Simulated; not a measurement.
The calculation's input:

```
crystal:
  periodic: [false, false, false]
  atoms:
    - { symbol: "N", position_ang: [-0.76122, -0.88886, -0.71053] }
    - { symbol: C, position_ang: [-0.1592, 0.20851, -0.82851] }
    - { symbol: Zn, position_ang: [-0.26241, 1.08757, -2.66344] }
    - { symbol: H, position_ang: [-0.72572, -1.34494, 0.20739] }
    - { symbol: H, position_ang: [0.32614, 0.51697, 0.09561] }
    - { symbol: H, position_ang: [-0.86405, 0.90416, -4.08783] }
basis:
  gaussian: { orbitals: def2-SVP }
hamiltonian:
  xc: revpbe
  dispersion: d4
relax:
  f_tol: 0.015
  max_steps: 40
output:
  orbitals: {}
```

Launched as:

```sh
dft run input.yaml --threads 1 --pin off --max-ram 2048MiB --backend cpu --events-out ev --progress --plain --runs-dir out
```

The fields are those of the relaxed geometry.

All numbers below come from RKS revPBE-D4/def2-SVP.

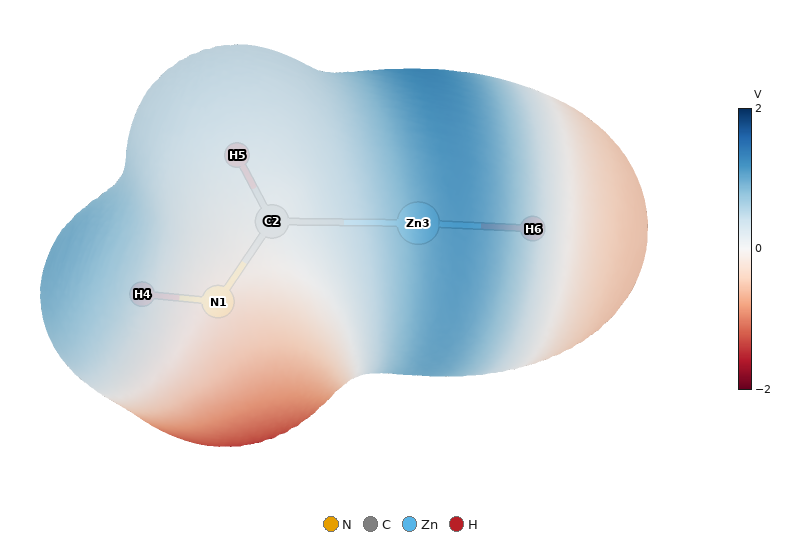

CH3NZn (SMILES N=[CH][ZnH]). The molecular electrostatic potential painted on the density surface at 0.001 e/bohr³, seen at a tilt; the colour scale runs from red (negative) to blue (positive).

Q: Where is the surface potential most negative and most positive?

A: The most negative region (about −1.5 V) lies over N1, the most positive (about +1.2 V) over Zn3. N1 is a likely acceptor of a hydrogen bond.

Timing: the revPBE-D4/def2-SVP relaxation behind this (6 atoms in its input) needed 42 s of wall time on one thread of AMD EPYC (Zen 3), with a peak memory of 0.15 GiB. The host was shared, so the time is rough. The program was a development build.
